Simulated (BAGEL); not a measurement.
# BNH4 (SMILES BN) at FCI/STO-3G (density fitting with qzvpp-jkfit)

What is the vertical ionisation energy of BNH4 at FCI/STO-3G (density fitting with qzvpp-jkfit)? 

The results are computed with BAGEL 1.2.2.

13 further runs of the same task are left out: 13 set aside as unsound or not needed.

### 1 The molecule

BNH4: 6 atoms, total charge 0, spin state singlet. As SMILES, `BN`. Geometry: relaxed at PBE0-D4/def2-TZVP.

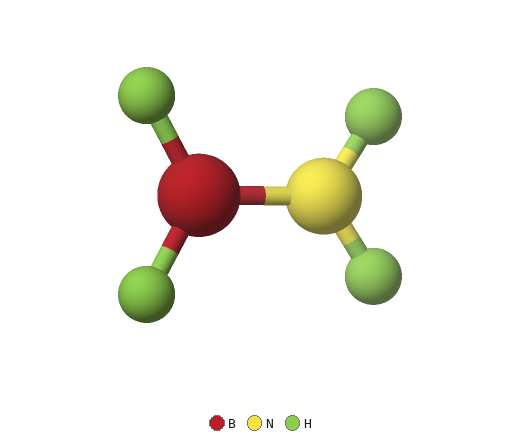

Viewed from a chosen angle; boron red, nitrogen yellow, hydrogen green.

### 2 A single-point energy at FCI/STO-3G (density fitting with qzvpp-jkfit)

The input, fci.json:

```json
{ "bagel": [

{
  "title": "molecule",
  "basis": "sto-3g",
  "df_basis": "qzvpp-jkfit",
  "angstrom": true,
  "geometry": [
    { "atom": "B", "xyz": [      -0.128200,      -0.679600,      -0.025600 ] },
    { "atom": "N", "xyz": [       0.146100,       0.677400,       0.010800 ] },
    { "atom": "H", "xyz": [       0.225800,      -1.368000,       0.887500 ] },
    { "atom": "H", "xyz": [      -0.712000,      -1.128700,      -0.969200 ] },
    { "atom": "H", "xyz": [      -0.121600,       1.313700,      -0.720800 ] },
    { "atom": "H", "xyz": [       0.632000,       1.121400,       0.771300 ] }
  ]
},

{ "title": "hf" },

{ "title": "fci", "nstate": 1, "ncore": 2 }

]}
```

The run is started by

```sh
BAGEL_NUM_THREADS=1 BAGEL fci.json > fci.out
```

What it wrote:

```text
* using 1 threads per process

  ===============================================================
  ===============================================================

  *** Geometry ***

  { "atom" : "B", "xyz" : [     -0.242263,     -1.284258,     -0.048377 ] },
  { "atom" : "N", "xyz" : [      0.276089,      1.280100,      0.020409 ] },
  { "atom" : "H", "xyz" : [      0.426700,     -2.585145,      1.677132 ] },
  { "atom" : "H", "xyz" : [     -1.345485,     -2.132934,     -1.831523 ] },
  { "atom" : "H", "xyz" : [     -0.229791,      2.482533,     -1.362115 ] },
  { "atom" : "H", "xyz" : [      1.194307,      2.119139,      1.457546 ] },

  Number of auxiliary basis functions:      224

  Since a DF basis is specified, we compute 2- and 3-index integrals:
    o Being stored without compression. Storage requirement is 0.000 GB

  Number of basis functions:       14
  Number of electrons      :       16

    * METHOD: MOLECULE                             0.03

  *** RHF ***

  === Nuclear Repulsion ===
    32.3160930479

      * DIIS with orbital gradients will be used.

  === RHF iteration (sto-3g) ===
      0        -80.44216922          0.01597511           0.00
      1        -80.46216933          0.00444618           0.00
      2        -80.46369116          0.00140236           0.00
      3        -80.46383629          0.00013607           0.00
      4        -80.46383868          0.00003012           0.00
      5        -80.46383880          0.00000337           0.00
      6        -80.46383880          0.00000037           0.00
      7        -80.46383880          0.00000007           0.00
      8        -80.46383880          0.00000001           0.00
    * SCF iteration converged.

    * Permanent dipole moment:
           (   -0.134982,    -0.668394,    -0.017925) a.u.

    * METHOD: HF                                   0.04

  ---------------------------
        FCI calculation
  ---------------------------

  Performs exactly the same way as Knowles & Handy 1984 CPL

  o alpha-beta strings
      length:          1848
  o size of the space
      determinant space:  853776
      spin-adapted space: 226512

  o single displacement lists (alpha)
      length:         38808
  o single displacement lists (beta)
      length:         38808

     guess   0:   closed 111111......         open ............

  === FCI iteration ===

      0  0       -80.46383880     5.20e-04      1.23
      1  0       -80.56930063     2.15e-04      1.21
      2  0       -80.58224365     9.52e-05      1.24
      3  0       -80.58498383     3.46e-05      1.24
      4  0       -80.58538066     1.45e-05      1.25
      5  0       -80.58543338     6.30e-06      1.25
      6  0       -80.58544071     2.34e-06      1.25
      7  0       -80.58544167     7.68e-07      1.27
      8  0       -80.58544177     2.61e-07      1.27
      9  0       -80.58544179     8.55e-08      1.27
     10  0       -80.58544179     2.73e-08      1.27
     11  0       -80.58544179     9.71e-09      1.29
     12  0       -80.58544179     3.30e-09      1.30
     13  0       -80.58544179     1.17e-09      1.29
     14  0       -80.58544179     4.02e-10      1.32
     15  0       -80.58544179     1.32e-10      1.33
     16  0 *     -80.58544179     4.69e-11      1.17

     * ci vector, state   0, <S^2> = 0.0000
       222222......    -0.9610125366
       22222.2.....     0.0934201007
       22222ab.....     0.0636688394
       22222ba.....     0.0636688394

    * METHOD: FCI                                 21.87

  ===============================================================
```

Wall time 22 s (1 thread of Arm Neoverse V1, shared host); peak memory 1.3 GiB.

### 3 The doublet cation, same level

The input, input.json:

```json
{ "bagel": [

{
  "title": "molecule",
  "basis": "sto-3g",
  "df_basis": "qzvpp-jkfit",
  "angstrom": true,
  "geometry": [
    { "atom": "B", "xyz": [      -0.128200,      -0.679600,      -0.025600 ] },
    { "atom": "N", "xyz": [       0.146100,       0.677400,       0.010800 ] },
    { "atom": "H", "xyz": [       0.225800,      -1.368000,       0.887500 ] },
    { "atom": "H", "xyz": [      -0.712000,      -1.128700,      -0.969200 ] },
    { "atom": "H", "xyz": [      -0.121600,       1.313700,      -0.720800 ] },
    { "atom": "H", "xyz": [       0.632000,       1.121400,       0.771300 ] }
  ]
},

{
  "title": "hf",
  "charge": 2
},

{
  "title": "fci",
  "nstate": 1,
  "charge": 1,
  "ncore": 2,
  "nspin": 1
}

]}
```

The run is started by

```sh
BAGEL_NUM_THREADS=1 BAGEL input.json > input.out
```

What it wrote:

```text
* using 1 threads per process

  ===============================================================
  ===============================================================

  *** Geometry ***

  { "atom" : "B", "xyz" : [     -0.242263,     -1.284258,     -0.048377 ] },
  { "atom" : "N", "xyz" : [      0.276089,      1.280100,      0.020409 ] },
  { "atom" : "H", "xyz" : [      0.426700,     -2.585145,      1.677132 ] },
  { "atom" : "H", "xyz" : [     -1.345485,     -2.132934,     -1.831523 ] },
  { "atom" : "H", "xyz" : [     -0.229791,      2.482533,     -1.362115 ] },
  { "atom" : "H", "xyz" : [      1.194307,      2.119139,      1.457546 ] },

  Number of auxiliary basis functions:      224

  Since a DF basis is specified, we compute 2- and 3-index integrals:
    o Being stored without compression. Storage requirement is 0.000 GB

[... 18 lines left out ...]
    * SCF iteration converged.
[... 1 line left out ...]
    * Permanent dipole moment:
[... 16 lines left out ...]
  o single displacement lists (alpha)
      length:         38808
  o single displacement lists (beta)
      length:         31680

     guess   0:   closed 11111.......         open .....1......

  === FCI iteration ===

      0  0       -80.09321958     6.08e-04      1.14
      1  0       -80.23995505     2.40e-04      1.12
      2  0       -80.25657146     7.81e-05      1.11
[... 16 lines of this table left out ...]
     19  0       -80.25812665     1.76e-10      1.12
    ** throwing out 1 trial vectors **
     20  0 *     -80.25812665     6.03e-11      1.01

     * ci vector, state   0, <S^2> = 0.7500
       22222a......     0.9454383471
       22a22a..b...     0.1094408063
       2a222a...b..     0.0823425488
       a2222a.b....    -0.0806628008
       22b22a..a...    -0.0795903496
       2b222a...a..    -0.0647366809
       222a2a...b..     0.0645784765
       2222aa.....b    -0.0577395934
       222.2a....2.     0.0548635364
       2222ba.....a     0.0546071822
       222b2a...a..    -0.0530367971
       2a222a.b....     0.0502237751

    * METHOD: FCI                                 24.08

  ===============================================================
```

It took 24 s on 1 thread of Arm Neoverse V1, shared host; peak memory 1.1 GiB.

### 4 Results

Level: FCI/STO-3G (density fitting with qzvpp-jkfit), 2 core orbitals frozen.

| quantity | value |
| --- | --- |
| singlet BNH4: total energy | -80.58544 Eh |
| doublet cation: total energy | -80.25813 Eh |
| vertical ionisation energy (to the doublet cation) | 8.907 eV |

What this shows: Removing an electron at fixed nuclei costs 8.91 eV (859 kJ/mol). In a minimal basis such a difference can be off by several eV, whatever the method.
